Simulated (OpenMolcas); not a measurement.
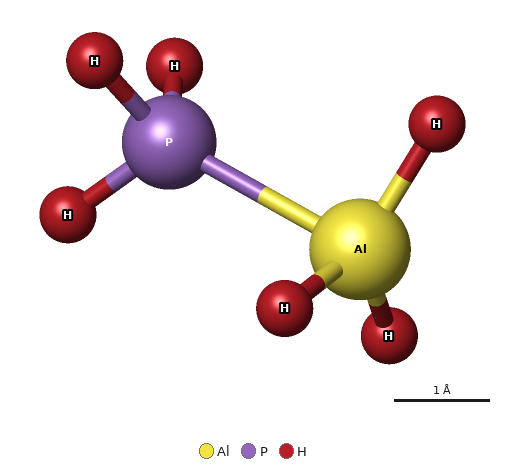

*The structure (ball-and-stick view, seen at a tilt). Sticks mark near contacts.*

Bond lengths as drawn: Al–H 1.57 to 1.58 Å, Al–P 2.51 Å and H–P 1.38 to 1.39 Å.

# Run report: AlPH₆, optimise calculation

- system: AlPH₆ (Al(PH3)H3)
- method: MP2/ANO-L-VDZ, RHF (OpenMolcas 26.06)

The atoms were displaced at random from an optimised geometry.

### Input file
```
* AlH6P MP2
>>> EXPORT MOLCAS_PRINT=2

&GATEWAY
  Coord=input.xyz
  Basis=ANO-L-VDZ
  Group=NoSym
>>> EXPORT MOLCAS_MAXITER=30
>>> Do While

&SEWARD

&SCF
  PrOrbitals=1 1
  Multiplicity=1

&MBPT2
  Frozen=10
  Grdt

&SLAPAF
>>> EndDo
```

### File input.xyz
```
8

Al    -0.030924    -0.003133    -1.476527
P     -0.006038    -0.007668     1.029668
H      0.695701     0.954930     1.741415
H      0.526547    -1.094149     1.721232
H     -1.149844     0.047631     1.797582
H      1.534744    -0.008168    -1.611509
H     -0.769133     1.374787    -1.628736
H     -0.814023    -1.371267    -1.630811
```

Run on 1 thread of Intel Xeon (Granite Rapids), 16 GiB of memory available, shared host.

Launched with:
```bash
export MOLCAS_MEM=1860
pymolcas run.inp > run.log
```

### Output
```
--- Start Module: gateway ---

                                              &GATEWAY

                       available to each process: 1.9 GB of memory, 1 thread

++    Symmetry information:
      ---------------------

                    Character Table for C1

                             E
                    a        1  x, y, xy, Rz, z, xz, Ry, yz, Rx, I
--

++    Basis set information:
      ----------------------

      Basis set label: AL.ANO-L...4S3P.

      Electronic valence basis set:
      ------------------
      Associated Effective Charge  13.000000 au
      Associated Actual Charge     13.000000 au
      Nuclear Model: Point charge

      Shell  nPrim  nBasis  Cartesian Spherical Contaminant
         s      17       4        X
         p      12       3        X

      Basis set label: P.ANO-L...4S3P.

      Electronic valence basis set:
      ------------------
      Associated Effective Charge  15.000000 au
      Associated Actual Charge     15.000000 au
      Nuclear Model: Point charge

      Shell  nPrim  nBasis  Cartesian Spherical Contaminant
         s      17       4        X
         p      12       3        X

      Basis set label: H.ANO-L...2S.

      Electronic valence basis set:
      ------------------
      Associated Effective Charge   1.000000 au
      Associated Actual Charge      1.000000 au
      Nuclear Model: Point charge

      Shell  nPrim  nBasis  Cartesian Spherical Contaminant
         s       8       2        X
--

++    Molecular structure info:
      -------------------------

                    ************************************************
                    **** Cartesian Coordinates / bohr, angstrom ****
                    ************************************************

     Center  Label                x              y              z                     x              y              z
        1      AL1             -0.058438      -0.005921      -2.790232             -0.030924      -0.003133      -1.476527
        2      P2              -0.011410      -0.014490       1.945791             -0.006038      -0.007668       1.029668
        3      H3               1.314684       1.804556       3.290797              0.695701       0.954930       1.741415
        4      H4               0.995030      -2.067642       3.252657              0.526547      -1.094149       1.721232
        5      H5              -2.172890       0.090010       3.396938             -1.149844       0.047631       1.797582
        6      H6               2.900246      -0.015435      -3.045311              1.534744      -0.008168      -1.611509
        7      H7              -1.453451       2.597971      -3.077865             -0.769133       1.374787      -1.628736
        8      H8              -1.538281      -2.591319      -3.081786             -0.814023      -1.371267      -1.630811

                    ***************************************
                    *    InterNuclear Distances / bohr    *
                    ***************************************

               1 AL1           2 P2            3 H3            4 H4            5 H5            6 H6
    1 AL1      0.000000
    2 P2       4.736263        0.000000
    3 H3       6.491703        2.622308        0.000000
    4 H4       6.471244        2.633677        3.885557        0.000000
    5 H5       6.539203        2.605522        3.887687        3.835622        0.000000
    6 H6       2.969674        5.778307        6.780313        6.892445        8.200634        0.000000
    7 H7       2.968003        5.843077        6.989416        8.236414        6.980726        5.077955
    8 H8       2.993196        5.852171        8.250633        6.842300        7.040321        5.131961

               7 H7            8 H8
    7 H7       0.000000
    8 H8       5.189985        0.000000

                    *******************************************
                    *    InterNuclear Distances / angstrom    *
                    *******************************************

               1 AL1           2 P2            3 H3            4 H4            5 H5            6 H6
    1 AL1      0.000000
    2 P2       2.506323        0.000000
    3 H3       3.435261        1.387666        0.000000
    4 H4       3.424435        1.393682        2.056148        0.000000
    5 H5       3.460397        1.378783        2.057276        2.029724        0.000000
    6 H6       1.571484        3.057748        3.587987        3.647325        4.339588        0.000000
    7 H7       1.570600        3.092023        3.698640        4.358522        3.694041        2.687138
    8 H8       1.583931        3.096836        4.366047        3.620789        3.725577        2.715717

               7 H7            8 H8
    7 H7       0.000000
    8 H8       2.746422        0.000000

                    **************************************
                    *    Valence Bond Angles / degree    *
                    **************************************
                          Atom centers                 Phi
                      6 H6       1 AL1      7 H7       117.57
                      6 H6       1 AL1      8 H8       118.78
                      7 H7       1 AL1      8 H8       121.06
                      3 H3       2 P2       4 H4        95.34
                      3 H3       2 P2       5 H5        96.09
                      4 H4       2 P2       5 H5        94.12
--

            Nuclear Potential Energy             87.76219803 au

--- Stop Module: gateway /rc=_RC_ALL_IS_WELL_ ---

>>> EXPORT MOLCAS_MAXITER = 30

--- Start Module: seward ---

                                              &SEWARD

                       available to each process: 1.9 GB of memory, 1 thread

               SEWARD will generate:
                  Multipole Moment integrals up to order  2
                  Kinetic Energy integrals
                  Nuclear Attraction integrals (point charge)
                  One-Electron Hamiltonian integrals
                  Velocity integrals
                  Orbital angular momentum around ( -0.0294  -0.0124  -0.2230 )
                  Velocity quadrupole around ( -0.0294  -0.0124  -0.2230 )
                  Two-Electron Repulsion integrals

                   Integrals are discarded if absolute value <: 1.00E-14
                   Integral cutoff threshold is set to       <: 1.00E-16

            Nuclear Potential Energy             87.76219803 au

      Basis set specifications :
      Symmetry species         a
      Basis functions           38

--- Stop Module: seward /rc=_RC_ALL_IS_WELL_ ---

--- Start Module: scf ---

                                                &SCF

                       available to each process: 1.9 GB of memory, 1 thread

 Unidentified key word:Multiplicity
 >>>>> Input file for module SCF  <<<<<
PrOrbitals
1 1
 ******   Error  *******
Multiplicity

 ###############################################################################
 ###############################################################################
 ###    ERROR: Error in FindErrorLine                                        ###
 ###############################################################################
--- Stop Module: scf /rc=_RC_INPUT_ERROR_ ---

>>> END DO

.####################.
.# User input error #.
.####################.

    Timing: Wall=0.88 User=0.65 System=0.22
```

### Outcome

```json
{"quantity": "outcome", "value": "refused by the program"}
{"quantity": "basis functions", "value": "38"}
```

### Diagnosis

Some settings of this run were drawn to be unusual or wrong (typo set to Multiplicity=1 (from default)). The program refused the input.

Cost: the OpenMolcas run behind this (8 atoms in its input) lasted 1 s of wall time on one thread of Intel Xeon 6975P-C (Granite Rapids). The machine was shared with other jobs, which can slow a run.
